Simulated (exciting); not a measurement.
## Energy of Na2Sb along an even scaling of the cell

System: Na2Sb (P4/mmm, 3 atoms in the cell).
Method: Kohn-Sham DFT of a periodic cell, PBE, all-electron LAPW+lo, shipped species files, no spin polarisation (exciting sodium).

The 7 runs differ only in the geometry, by an even scaling of the cell at fixed fractional positions. The structure was built on a prototype by a generator; it need not be a known phase.

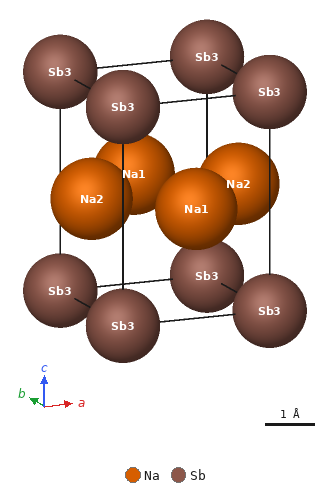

Figure 1. The structure of run 4 (spheres-only view of the cell of the calculation, seen slightly off an axis; atoms are numbered from 1 in the order of the input). An atom can appear more than once, as a periodic image.

## Input of run 4
```
<input>
  <title>Na2Sb</title>
  <structure speciespath="./" tshift="false">
    <crystal scale="1">
      <basevect>6.210464551926 0.000000000000 0.000000000000</basevect>
      <basevect>0.000000000000 6.210464551926 0.000000000000</basevect>
      <basevect>0.000000000000 0.000000000000 8.772151227145</basevect>
    </crystal>
    <species speciesfile="Na.xml" rmt="2">
      <atom coord="0.500000000000 0.000000000000 0.500000000000"/>
      <atom coord="0.000000000000 0.500000000000 0.500000000000"/>
    </species>
    <species speciesfile="Sb.xml" rmt="2.3">
      <atom coord="0.000000000000 0.000000000000 0.000000000000"/>
    </species>
  </structure>
  <groundstate do="fromscratch" ngridk="8 8 6" rgkmax="7.8" gmaxvr="14" lmaxapw="10" lmaxmat="10" lmaxvr="8" xctype="GGA_PBE" stype="Fermi Dirac" swidth="0.00183747" nempty="12" ValenceRelativity="iora*" epsengy="1e-05" epspot="1e-05" maxscl="60" tforce="true" outputlevel="normal"/>
  <properties>
    <chargedensityplot>
      <plot3d>
        <box grid="17 17 24">
          <origin coord="0 0 0"/>
          <point coord="1 0 0"/>
          <point coord="0 1 0"/>
          <point coord="0 0 1"/>
        </box>
      </plot3d>
    </chargedensityplot>
    <elfplot>
      <plot3d>
        <box grid="17 17 24">
          <origin coord="0 0 0"/>
          <point coord="1 0 0"/>
          <point coord="0 1 0"/>
          <point coord="0 0 1"/>
        </box>
      </plot3d>
    </elfplot>
    <exccplot>
      <plot3d>
        <box grid="17 17 24">
          <origin coord="0 0 0"/>
          <point coord="1 0 0"/>
          <point coord="0 1 0"/>
          <point coord="0 0 1"/>
        </box>
      </plot3d>
    </exccplot>
  </properties>
</input>
```

Command:
```bash
OMP_NUM_THREADS=1 exciting_smp
```

Run 3 has the same physical settings and fractional positions; its lattice vectors (Å) are:
```
   3.264379    0.000000    0.000000
   0.000000    3.264379    0.000000
   0.000000    0.000000    4.610867
```

## Results, with one run withheld

```tsv
run	volume per atom (Å³)	free energy per atom, from the lowest run given (meV)
1	15.710	447.92
2	16.044	357.85
3	16.378	?
4	16.712	197.88
5	17.047	126.78
6	17.381	60.94
7	17.715	0.00
```

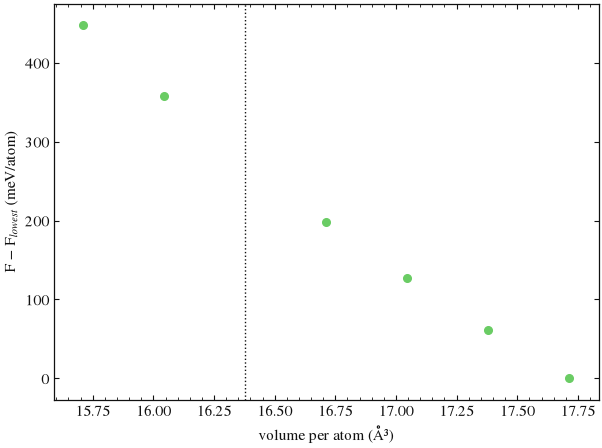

Figure 2. Free energy per atom of the runs given; the dotted line marks run 3.

What should run 3 give?

A cubic polynomial in V^(−2/3) (the Birch–Murnaghan form), fitted to the 6 runs given, misses them by at most 0.07 meV per atom. With x = V^(−2/3) − 0.15280 Å⁻², it reads F = 191.26 + 36062 x + 3.9615e+05 x² + 1.6428e+06 x³ (meV per atom). At run 3 it gives 274.71 meV per atom, and the run itself gives 274.72. The fit has no minimum inside this range.

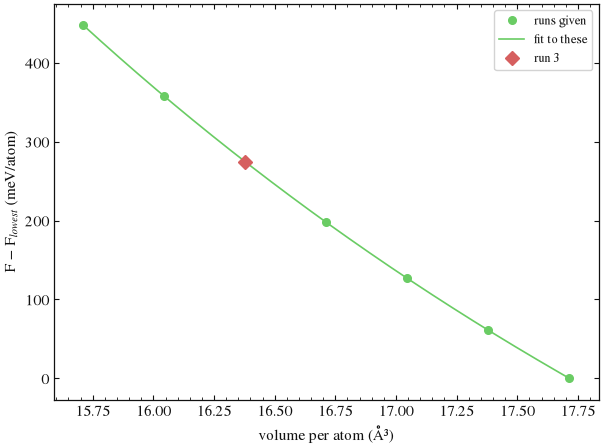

Figure 3. The fit and the withheld run.

## Some lines of the output (run 3)
```
[...]
 Fermi energy                               :         0.30536199
 DOS at Fermi energy (states/Ha/cell)       :        36.63569242
 Absolute change in total energy   (target) :  0.124570E-03  ( 0.100000E-04)
 Total energy                               :     -6808.38861837
 DOS at Fermi energy (states/Ha/cell)       :        36.63572440
 Absolute change in total energy   (target) :  0.207235E-04  ( 0.100000E-04)
 Total energy                               :     -6808.38861615
 DOS at Fermi energy (states/Ha/cell)       :        36.63571195
 Absolute change in total energy   (target) :  0.221725E-05  ( 0.100000E-04)
 Total energy                               :     -6808.38861488
 DOS at Fermi energy (states/Ha/cell)       :        36.63571622
 Absolute change in total energy   (target) :  0.127372E-05  ( 0.100000E-04)
 Total energy                               :     -6808.38861700
 DOS at Fermi energy (states/Ha/cell)       :        36.63571641
```

Wall-clock times with 3 atoms in the input: PBE equation of state (6 runs), 3.8 to 5.2 min each; PBE single point, 6.2 min. They ran on one thread of Arm Neoverse V2. This isn't a like-for-like benchmark. The hosts were shared, so the times are rough.
